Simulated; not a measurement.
WF₆: energy and gradient calculation

System: WF₆.
Method: wB97/def2-SVP, RKS, core potentials def2-SVP.

The geometry comes from this level: PBE0-D4/def2-TZVP. Figures and captions count atoms from 1; the log counts them from 0 in places.

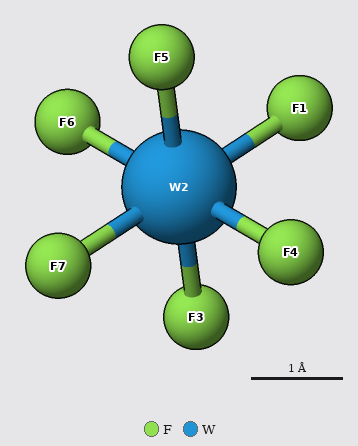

*The structure as given in the input (ball-and-stick view, seen at a tilt; atoms are numbered from 1 in the order of the input). Sticks mark near contacts.*

## Input
```yaml
basis:
  gaussian:
    orbitals: def2-SVP
crystal:
  periodic: [false, false, false]
  atoms:
    - symbol: F
      position_ang: [-1.052560, -0.121830, -1.496370]
    - symbol: W
      position_ang: [0.000030, -0.000000, -0.000010]
    - symbol: F
      position_ang: [-1.440140, -0.427080, 1.051380]
    - symbol: F
      position_ang: [0.416270, -1.779440, -0.149230]
    - symbol: F
      position_ang: [1.442130, 0.426350, -1.049020]
    - symbol: F
      position_ang: [-0.420310, 1.778520, 0.148430]
    - symbol: F
      position_ang: [1.054590, 0.123460, 1.494820]
hamiltonian:
  xc: {name: wB97, parameters: {omega: 0.15/bohr}}
output: {forces: true, orbitals: {seedname: orbitals}}
```

Hardware: 1 thread of Arm Neoverse V1, 24 GiB of memory available, shared host.

Launch command:
```bash
dft run input.yaml --threads 1 --pin off --max-ram 3480MiB --events-out events.jsonl --progress --plain --runs-dir runs
```

## Log
```
Functional definition: wB97
  name "wB97"
  parameter omega = 0.4/bohr
  parameter cx1 = 1.13116
  parameter cx2 = -2.74915
  parameter cx3 = 12.0900
  parameter cx4 = -5.71642
  parameter css1 = -2.55352
  parameter css2 = 11.8926
  parameter css3 = -26.9452
  parameter css4 = 17.0927
  parameter cos1 = 3.99051
  parameter cos2 = -17.0066
  parameter cos3 = 1.07292
  parameter cos4 = 8.88211
  exchange = spin_sum(e_x_unif_sr(omega)*poly(b97_u_x, 1, cx1, cx2, cx3, cx4)) + exact_x_lr(omega)
  correlation = spin_sum(e_c_pw_same_spin*poly(b97_u_same, 1, css1, css2, css3, css4))
      + integral(e_c_pw_opposite_spin*poly(b97_u_opposite, 1, cos1, cos2, cos3, cos4))
  with omega = 0.15/bohr from the input
1195 factors; their error is unknown
105 factors; integrals over basis functions are off by at most 2.4e-6 eV
mean field evaluation 1: about -18110.4801 eV, gradient 8.8e1 eV
mean field evaluation 2: about -18039.7755 eV, gradient 2.3e2 eV
mean field evaluation 4: about -18124.4082 eV, gradient 4.9e0 eV
mean field evaluation 8: about -18124.4552 eV, gradient 6.9e-2 eV
mean field evaluation 16: about -18124.3772 eV, gradient 6.5e-5 eV
mean field -18124.37721671 eV, -666.0585775699 hartree, gradient 6.5e-5 eV, S^2 0.000000; 0 other end points of the search recorded, 0 dependent functions left out
the calculation of the forces begins
reference -18124.37719768 eV, -666.0585768706 hartree; 34, 34 occupied and 82, 82 virtual orbitals, 1195 factors
Total energy: -18124.37719768 eV, -666.0585768706 hartree
Atom 0 at    -1.052560    -0.121830    -1.496370 Å, force    -0.844009    -0.098554    -1.196947 eV/Å
Atom 1 at     0.000030    -0.000000    -0.000010 Å, force    -0.000736    -0.000788     0.000186 eV/Å
Atom 2 at    -1.440140    -0.427080     1.051380 Å, force    -1.154138    -0.341366     0.839978 eV/Å
Atom 3 at     0.416270    -1.779440    -0.149230 Å, force     0.336167    -1.423421    -0.118801 eV/Å
Atom 4 at     1.442130     0.426350    -1.049020 Å, force     1.153339     0.341846    -0.841624 eV/Å
Atom 5 at    -0.420310     1.778520     0.148430 Å, force    -0.333700     1.424724     0.119274 eV/Å
Atom 6 at     1.054590     0.123460     1.494820 Å, force     0.843077     0.097560     1.197935 eV/Å
Dipole moment:     0.000078     0.000030    -0.000025 e Å
```

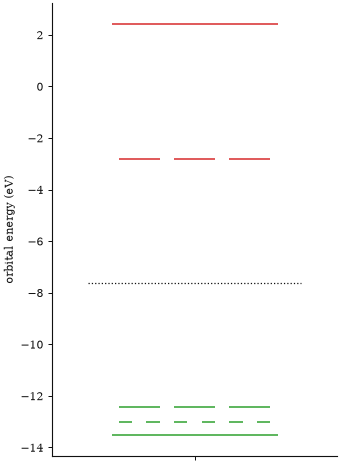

*Orbital energies near the frontier; the dotted line parts filled from empty levels, and levels within 0.02 eV of each other stand side by side.*

Highest filled −12.42 eV, lowest empty −2.81 eV, 9.61 eV apart.

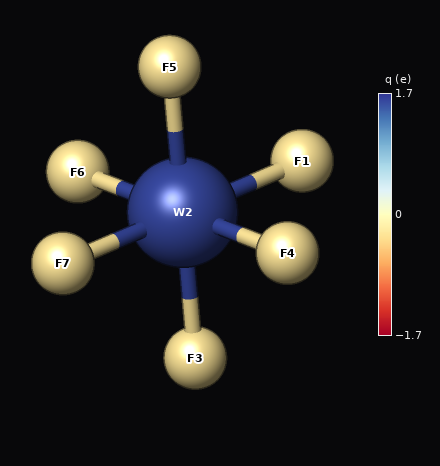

*Mulliken charges, as the colour of each atom (ball-and-stick view, seen at a tilt; atoms are numbered from 1 in the order of the input).*

By element: F −0.27 and W +1.60 e.

## Summary

```csv
quantity,value
outcome,converged
total energy,−666.058577 hartree
basis functions,116
largest force,1.468 eV/Å
SCF solution under orbital rotations,stable
HOMO,−12.42 eV
LUMO,−2.81 eV
dipole moment,0.00 D
wall time,17 s
peak memory,0.24 GiB
```
